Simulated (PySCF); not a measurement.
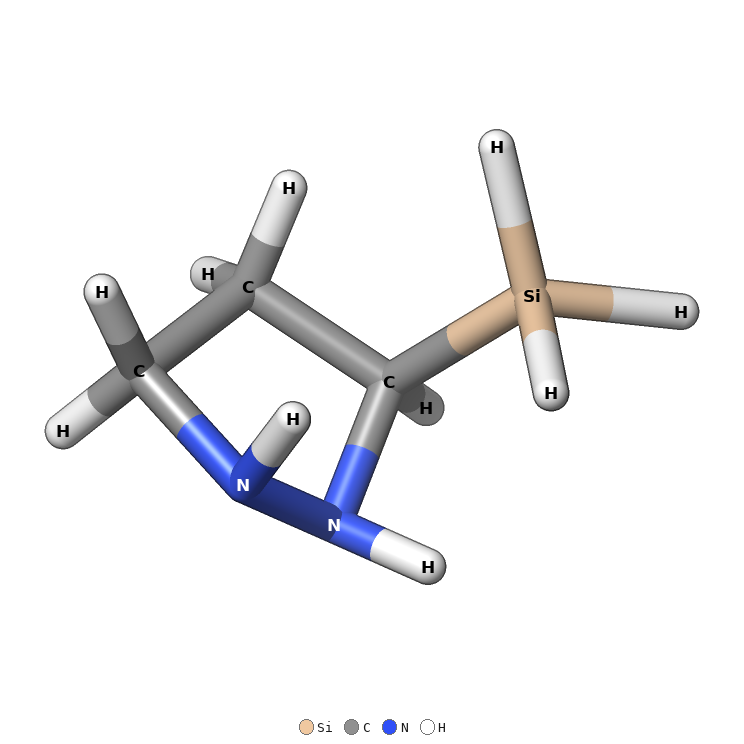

Geometry: a distorted geometry made from a computed GFN2-xTB structure, not a minimum. Properties computed with CAM-B3LYP/def2-SVPD, gas phase (PySCF 2.14.0). Excitations: vertical, linear response.

Question: Estimate the dipole moment.

Answer: 2.35 D.

Question: What is the mean static polarisability?

Answer: 79.0 bohr³.

Question: Give the HOMO energy (Kohn–Sham orbital) at this level.

Answer: −7.85 eV.

Question: What is the lowest vertical singlet excitation?

Answer: 5.63 eV.

Timing: the TDDFT CAM-B3LYP/def2-SVPD run behind this (16 atoms in its input) took 20 s of wall time on one thread (processor not recorded).
